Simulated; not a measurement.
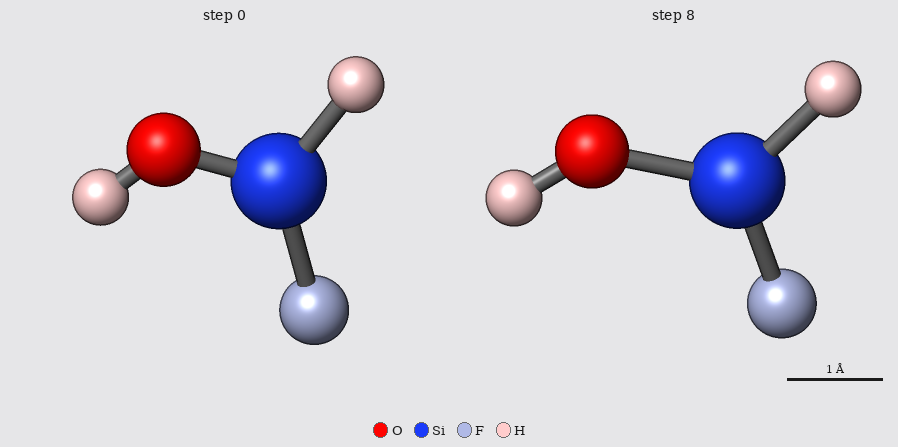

The structure of SiH$_{2}$OF (charge +1) before (left) and after (right) a relaxation, at one scale.

The picture is a ball-and-stick view, seen at a tilt.

The calculation used RKS PBE-D4/def2-SVP. (force threshold 0.03 eV/Å; at most 250 steps)

What changed between the two?

The atom that moves furthest after the best rigid fit is an H atom (0.38 Å). Largest moves by element: H 0.38 Å, O 0.22 Å, F 0.21 Å, Si 0.10 Å. Some distances before and after: H–Si 1.883 → 2.358 Å, O–Si 1.287 → 1.586 Å, H–O 0.864 → 0.982 Å, H–Si 1.401 → 1.474 Å. Among the angles between lasting bonds that change: O–Si–H 106.2° → 118.2°, F–Si–H 131.2° → 119.4°, Si–O–H 121.0° → 132.0°. Over 8 geometry steps the energy falls by 104.8 kcal/mol. Largest force component: 22 eV/Å at the start, 0.0036 eV/Å at the end. Cost: 6.5 s on 2 threads of Arm Neoverse V2, on a shared host.
